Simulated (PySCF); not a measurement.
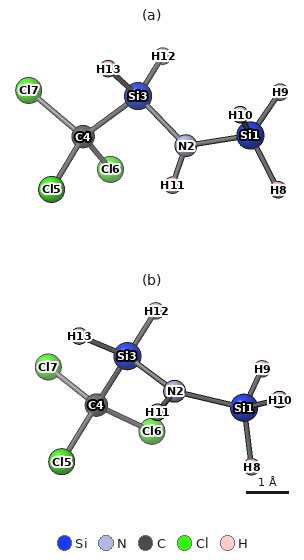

The structure of CH6Cl3NSi2 before (top) and after (bottom) a relaxation, at one scale.

A ball-and-stick model, seen from a free direction.

The start comes from GFN2-xTB. Its atoms were then displaced at random by about 0.01 Å.

Computed with PBE0-D3(BJ)/def2-SVP geometry optimisation, gas phase (PySCF). 

**What changed between the two?**

The largest move after the best rigid fit is that of H11, 1.89 Å. By element the largest moves are H 1.89 Å, Cl 1.05 Å, N 0.96 Å, Si 0.47 Å, C 0.35 Å. Some distances before and after: Si1–H10 1.448 → 1.495 Å, Si3–C4 1.886 → 1.924 Å, Si1–H8 1.458 → 1.495 Å, Si1–N2 1.772 → 1.751 Å. Among the angles between lasting bonds that change: N2–Si1–H8 105.1° → 113.0°, N2–Si3–C4 104.4° → 110.8°, H8–Si1–H10 114.0° → 107.8°. Over 19 geometry steps the energy falls by 0.315 eV. The run took 9.5 min on 1 thread of Intel(R) Xeon(R) Processor @ 2.50GHz, with other jobs on the host.
